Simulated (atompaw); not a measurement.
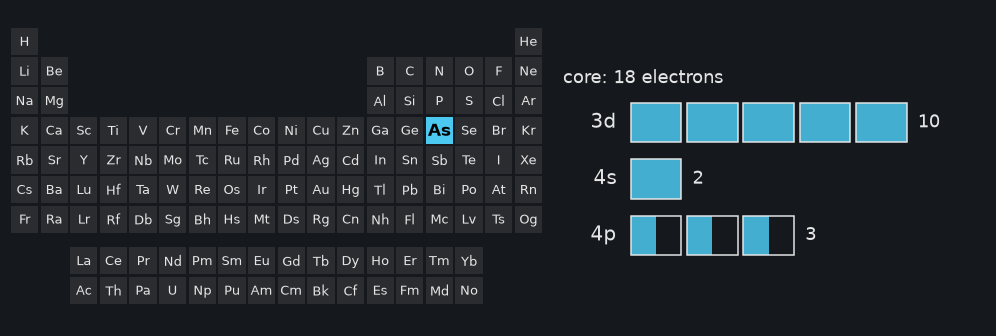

Left, the place of arsenic in the periodic table; right, the valence shells of the reference configuration: a box for each of the 2l + 1 orbitals, shaded by the share of the shell that is filled, with the electron count at the right.

# As: pseudopotential generation

Arsenic (As, Z = 33), core [Ar], reference valence 3d10 4s2 4p3, valence charge 15. Computed at this level: PAW (atompaw) potential, PBE, scalar-relativistic, made with atompaw 4.2.0.5.

**Input**
```
As 33
GGA-PBE scalarrelativistic loggrid 1500 logderivrange -5 5 251
4 4 3 0 0 0
4 1 3
0 0 0
c
c
c
v
c
c
v
v
2
1.80 1.65 1.45 1.40
y
-0.6
n
y
3
n
y
-2.55
n
custom rrkj vanderbiltortho gaussian
3 0 ultrasoft
1.80
1.80
1.80
1.40
0.65
0.65
```

The lines that ask for output files, and the closing END, are left off the end of the input.

Hardware: 1 CPU thread, shared host.

Command:
```bash
atompaw < As.input > As.log
```

**Output**
```
 Completed calculations for As (AE)

 Exchange-correlation type: GGA, Perdew-Burke-Ernzerhof

 Radial integration grid is logarithmic
 r0 =   2.5579037E-04 h =   8.4410822E-03   n =      1500 rmax =   8.0000000E+01

 Scalar relativistic calculation

 AEatom converged in  44 iterations
   nz     =  33.00
   delta  =       9.974433299216E-17

 All Electron Orbital energies:
  n  l      occupancy      energy
  1  0      2.0000000E+00 -8.6136952E+02
  2  0      2.0000000E+00 -1.0927484E+02
  3  0      2.0000000E+00 -1.3987206E+01
  4  0      2.0000000E+00 -1.0653065E+00
  2  1      6.0000000E+00 -9.5816696E+01
  3  1      6.0000000E+00 -9.8251152E+00
  4  1      3.0000000E+00 -3.8182663E-01
  3  2      1.0000000E+01 -2.9873931E+00

 Total energy
   Total                    :    -4521.61307781471078

 ---
 Completed calculations for As (SC)

 Exchange-correlation type: GGA, Perdew-Burke-Ernzerhof

 Radial integration grid is logarithmic
 r0 =   2.5579037E-04 h =   8.4410822E-03   n =      1500 rmax =   8.0000000E+01

 Scalar relativistic calculation

 SCatom converged in   2 iterations
   nz     =  33.00
   delta  =       8.497773015222E-17

 Valence Electron Orbital energies:
  n  l      occupancy      energy
   4  0      2.0000000E+00 -1.0653065E+00
   4  1      3.0000000E+00 -3.8182663E-01
   3  2      1.0000000E+01 -2.9873931E+00

 Total energy
   Total                    :    -4521.61307781438791
   Valence                  :     -356.42937347159136

 PAW parameters:
       lmax =            2
         rc =    1.8073151882896414
        irc =         1051
   rc_shape =    1.6609988455633384
    rc_vloc =    1.4511256307929303
    rc_core =    1.4029387875095733
   Vloc: Non norm-conserving form with l= 3;e=   0.0000E+00
   Projector type: RRKJ pseudization + Vanderbilt ortho.
   Gaussian compensation charge shape with gausstol =   1.0000E-04

 Number of basis functions     6
 No.   n  nodes  l      Energy         Cp coeff         Occ
  1    4    3    0   -0.1065307E+01  0.6866991E+03  0.2000000E+01
  2  999    4    0   -0.6000000E+00  0.2940381E+03  0.0000000E+00
  3    4    2    1   -0.3818266E+00  0.4839418E+02  0.3000000E+01
  4  999    3    1    0.3000000E+01  0.2053292E+01  0.0000000E+00
  5    3    0    2   -0.2987393E+01  0.7291518E+03  0.1000000E+02
  6  999    1    2   -0.2550000E+01  0.1381519E+03  0.0000000E+00

 Eigenvalues of overlap operator (in the basis of projectors):
    1        1.81572617E-01
    2        2.85297897E-01
    3        3.50110508E-01
    4        1.62276843E+03
    5        1.11088264E+04
    6        1.31044258E+04

 Orbital leakage outside PAW augmentation regions
   orb  is_core?  %out_of_sphere
   1 0    T           0.00
   2 0    T           0.00
   3 0    T           0.02
   4 0    F          51.93
   2 1    T           0.00
   3 1    T           0.08
   4 1    F          74.30
   3 2    F           1.05

 Summary of PAW energies
   Total valence energy     :   -356.42975349227868
   Smooth energy            :    260.88129166438682
   One center               :   -617.31104515666550
   Smooth kinetic           :    234.24493877961459
   Vloc energy              :     13.67126721781575
   Smooth exch-corr         :    -24.81299506248947
   One-center xc            :   -142.39853970282587
```

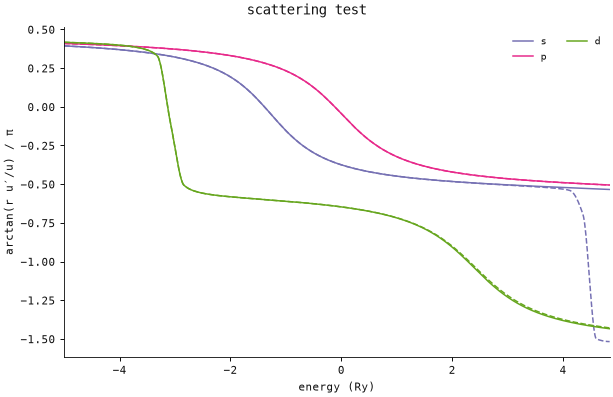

Unwrapped phase arctan(r u′/u) in units of π against energy, all-electron (solid) and pseudo (dashed); the pseudo phase is matched to the all-electron one at the reference energy. Here u = r R(r). A near-vertical step is a level narrower than the spacing of the points behind the curves.

- Ghost states: Going away from the reference energies, the phases part by more than π/2 in: s at about 4.5 Ry (above its reference energy, pseudo phase lower). Such a step is either a state that only one of the two atoms has or an ordinary level shifted in energy. The separate test gives: no ghost state below the valence levels in the s, p, d, f channels.
- Range over which the phases agree within 0.05 rad: s: up to about 4.1 Ry; p: over the whole range drawn; d: over the whole range drawn.

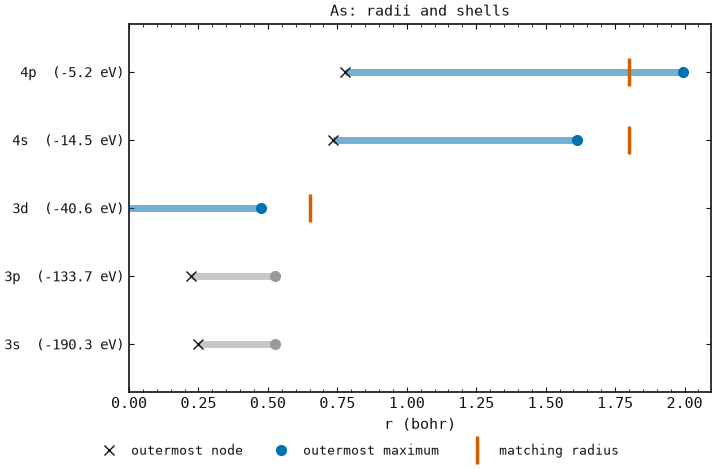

Outer shells of the all-electron reference atom: each bar runs from the outermost node (or the nucleus) to the outermost maximum of u(r); the tick is the radius chosen for the pseudo-wave. Shells without a tick have no pseudo-wave of their own. Levels, nodes and maxima are from ld1.x, scalar-relativistic.

- Radii against the shells: 3d: 0.65 bohr, outside the maximum; 4s: 1.80 bohr, outside the maximum; 4p: 1.80 bohr, between node and maximum.

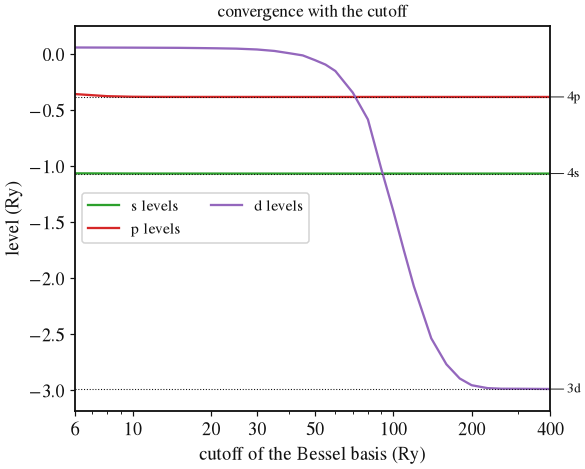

The pseudo-atom Hamiltonian at the reference potential is diagonalised in spherical Bessel functions (20 bohr box) up to the cutoff. Curves: the lowest levels of each channel that holds a bound state. Dotted lines: the all-electron valence levels.

- Ghost states: no ghost state below the valence levels in the s, p, d, f channels. The curves of the valence states settle on the dotted lines.
- All-electron valence levels: 4s: -1.07 Ry; 4p: -0.38 Ry; 3d: -2.99 Ry.

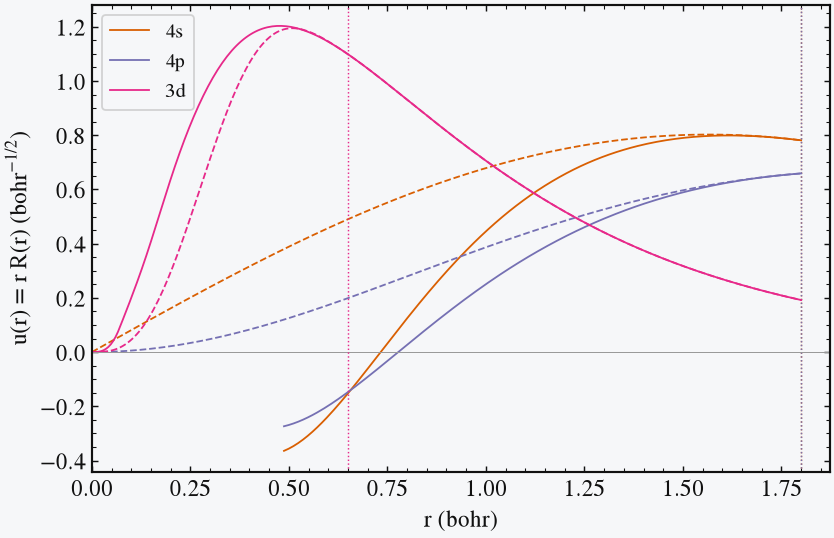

All-electron valence functions (solid) with their pseudo partners (dashed). Dotted lines mark the matching radii. The innermost oscillations of some all-electron curves aren't drawn. Pseudo-waves: 4s has no node; 4p has no node; 3d has no node.

**Key numbers**

- outcome: generated
- cutoffs needed: over 300 Ry and over 300 Ry (the cutoffs, on a coarse ladder, from which the occupation-weighted sum of valence levels, in a spherical-Bessel basis at the reference potential, stays within 10 and 1 mRy of its value at 400 Ry); ghost states and empty shells don't enter this sum
- ghost test: no ghost state below the valence levels in the s, p, d, f channels (spherical-Bessel basis up to 400 Ry, 20 bohr box)
- lowest eigenvalue of the overlap operator S in a Bessel basis (separate test): 0.35 (s channel)
- overlap eigenvalues printed by atompaw (projector basis): 0.182, 0.285, 0.35, 1.62e+03, 1.11e+04, 1.31e+04
- share of each valence orbital outside the PAW sphere: 4s 52 %, 4p 74 %, 3d 1 %
- range over which the phases arctan(r u′/u) at the test radius agree within 0.05 rad (a looser test near the poles than one of phase shifts): s: up to about 4.1 Ry; p: over the whole range computed; d: over the whole range computed
- valence energy, all-electron and PAW: −356.4294 and −356.4298 Ry
- wall time: 12 s
